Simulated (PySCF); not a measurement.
C$_{3}$H$_{4}$N$_{2}$, SMILES `c1c[nH]cn1`.

PySCF calculation, BLYP/def2-TZVP, gas phase; geometry: GFN2-xTB. No frequency check shows the geometry to be a minimum.

Cartesian coordinates (Å):

```
C1       1.1591    0.1208    0.0000
C2       0.4567   -1.0488    0.0000
N3      -0.8611   -0.6866    0.0000
C4      -0.8913    0.6681    0.0000
N5       0.3058    1.1781    0.0000
H6       2.2197    0.2702    0.0000
H7       0.7699   -2.0723    0.0000
H8      -1.6491   -1.3130    0.0000
H9      -1.8008    1.2347    0.0000
```

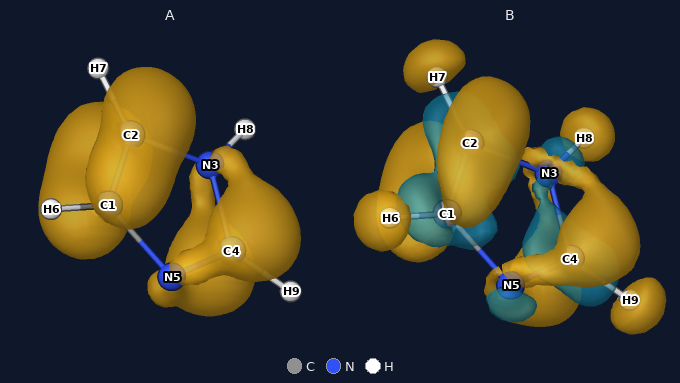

The Fukui function f⁻ from two separate SCF calculations and the density of the HOMO, at ±0.03 e/Å³ (yellow positive, teal negative).

Q: Which panel is which, and how good is the frozen-orbital picture?

A: B is f⁻ (it has negative regions), A the HOMO density. The HOMO lies on C2 (31 %), C1 (25 %) and C4 (23 %); f⁻ (Hirshfeld-condensed) is largest on C2 (0.20), C4 (0.17) and C1 (0.17); the vertical ionisation energy is 8.81 eV (the stability of the cation's solution wasn't checked). Relaxation shifts 24 % of the electron between atoms. The orbital energy is −5.48 eV.

The PySCF run behind this (9 atoms in its input) took 1.9 min on one thread of Intel Xeon Platinum 8259CL (Skylake/Cascade Lake). The host was shared with other jobs, which can slow a run.
